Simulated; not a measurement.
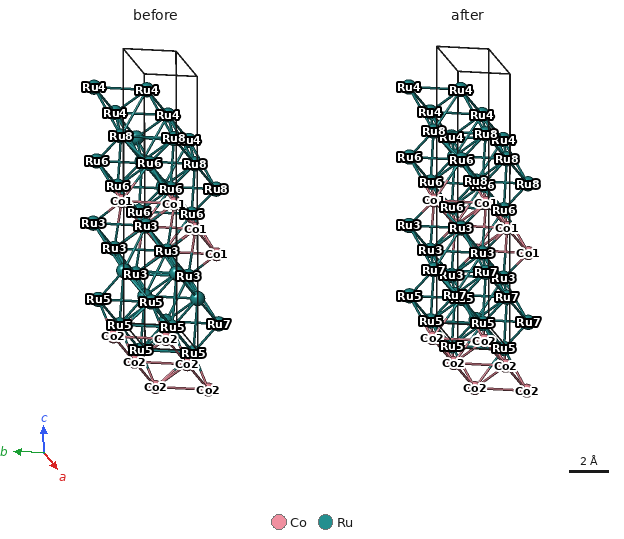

The structure of solid CoRu3 (a generated structure, set up in P1) (coarse preliminary run) before (left) and after (right) a relaxation, at one scale.

Style: ball-and-stick. Shown: the cell of the calculation, repeated 3 × 2 × 1 with one cell outlined, from a free direction.

Theory: DFT PBE, scalar-relativistic, plane waves, PAW.

Input
```yaml
crystal:
  lattice:
    - [2.7032581925, 0.0046332747, -0.0067938911]
    - [-1.3476165626, 2.383462541, -0.0022510027]
    - [-0.0422173421, -0.0405258732, 16.6340345801]
  atoms:
    - { symbol: Co, position: [0.6521025287, 0.2975415965, 0.5018232689], spin: 1.49 }
    - { symbol: Co, position: [0.6661067494, 0.4640216952, 0.0084118615], spin: 1.49 }
    - { symbol: Ru, position: [0.3240002952, 0.7050800107, 0.3872313979] }
    - { symbol: Ru, position: [0.3035131022, 0.6758230345, 0.8809535772] }
    - { symbol: Ru, position: [0.349241561, 0.6226587445, 0.112524042] }
    - { symbol: Ru, position: [0.3900358898, 0.6652091866, 0.6205043105] }
    - { symbol: Ru, position: [0.5862621091, 0.2340663113, 0.2427449262] }
    - { symbol: Ru, position: [0.7287377645, 0.3355994207, 0.7458066158] }
basis:
  ecutwfc: 420
kpoints:
  mp_grid: { grid: [12, 12, 2] }
hamiltonian:
  xc: pbe
scf:
  occupations: { method: gaussian, width: 0.2 }
  lower_state_search: "off"
output:
  forces: true
  stress: true
  eigenvalues: true
  populations: true
magnetization:
  spin_polarized: true
relax:
  adjacent_minimum: "off"
  f_tol: 0.025
  max_steps: 60
  cell: { stress_tol: 0.25 }
```

Run as
```bash
dft run input.yaml --threads 4 --pin off --max-ram 8192MiB --backend cpu --events-out ev --progress --plain --runs-dir out
```

Q: Summarise the run.

A: The run was cut off at its time limit before the relaxation converged, so the last structure is only a point on the way. After 2 geometry steps the energy has fallen by 1.773 eV per cell of the calculation. Largest force component: 4.7 eV/Å at the start, 0.35 eV/Å at the end. Pressure: 0.18 GPa at the start and −1.68 GPa at the end. Co2 moves most relative to the cell: 0.32 Å in a general direction near −b. By element the largest moves are Co 0.32 Å, Ru 0.26 Å. Cell: a 2.703 → 2.698 Å (−0.2 %), b 2.738 → 2.700 Å (−1.4 %), c 16.634 → 16.820 Å (+1.1 %), α 90.1° → 90.4°, β 90.3° → 89.6°, γ 119.4° → 120.1°. Volume −1.2 %. Some distances before and after: Co2–Ru5 2.073 → 2.504 Å, Ru3–Ru7 2.974 → 2.637 Å, Ru4–Ru8 2.883 → 2.637 Å, Co2–Ru4 2.829 → 2.619 Å. The space group stays P1 (No. 1).

The PBE cell relaxation behind this (8 atoms in its input) was stopped at its time limit after 9.5 min of wall time on 4 threads of Arm Neoverse V1, with a peak memory of 1.7 GiB. The host was shared, and the program was a development build.
